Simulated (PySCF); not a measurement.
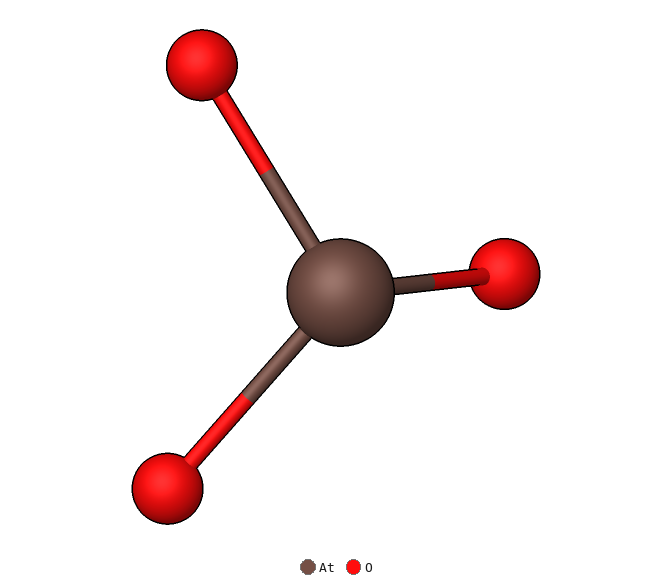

Charge −1, singlet. Sticks follow a distance rule. Harmonic vibrations computed with RKS-based PBE0, At def2-SVPD with ECP60, O def2-SVPD; scalar-relativistic core potentials; density fitting (PySCF 2.14.0) at a stationary point of the same level.

**Is this a minimum or a saddle point?**

A minimum: no imaginary frequency, and the lowest mode lies at 215 cm⁻¹.

**How many vibrational modes are there, and where do they lie?**

6 modes: 215, 215, 240, 702, 702, 704 cm⁻¹.

Cost: the PySCF run behind this (4 atoms in its input) took 18 s of wall time on 4 threads (processor not recorded).
